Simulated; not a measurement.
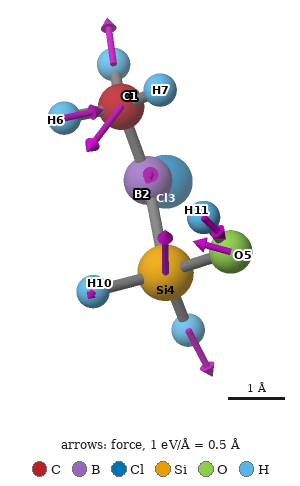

Starting geometry of CH$_{6}$BClOSi (coarse preliminary run) with the computed forces as purple arrows. A ball-and-stick model, seen from a free direction.

The start comes from a force field.

The calculation used RKS PBE-D4/def2-SVP. Set-up: force threshold 0.03 eV/Å; at most 200 steps.

> Is this structure relaxed? If not, where do the atoms go?

It isn't relaxed: the largest force vector, on the C atom, is 2.89 eV/Å. The final displacements have little in common with the starting forces (cosine between the two patterns 0.05). The energy falls by 10.5 kcal/mol in 15 geometry steps. Largest force component: 2.7 eV/Å at the start, 0.021 eV/Å at the end. The atom that moves furthest after the best rigid fit is the Cl atom (1.29 Å). By element the largest moves are Cl 1.29 Å, H 0.91 Å, O 0.46 Å, B 0.26 Å, C 0.26 Å, Si 0.11 Å. Some distances before and after: H–Si 1.402 → 1.505 Å, O–Si 1.757 → 1.696 Å, C–H 1.178 → 1.118 Å, C–H 1.052 → 1.109 Å. Among the angles between lasting bonds that change: Si–O–H 104.5° → 114.4°, O–Si–H 113.4° → 104.8°, B–Si–O 107.2° → 113.1°. Among other motions, groups turn about B–Si by about 60°, B–C by about 30°.

The run behind this (11 atoms in its input) took 19 s on 4 threads of Arm Neoverse V2. Command: `dft run in.yaml --threads 4 --pin off --events-out ev --progress --plain --max-ram 10444MiB`. The host was shared, and the program was a development build.
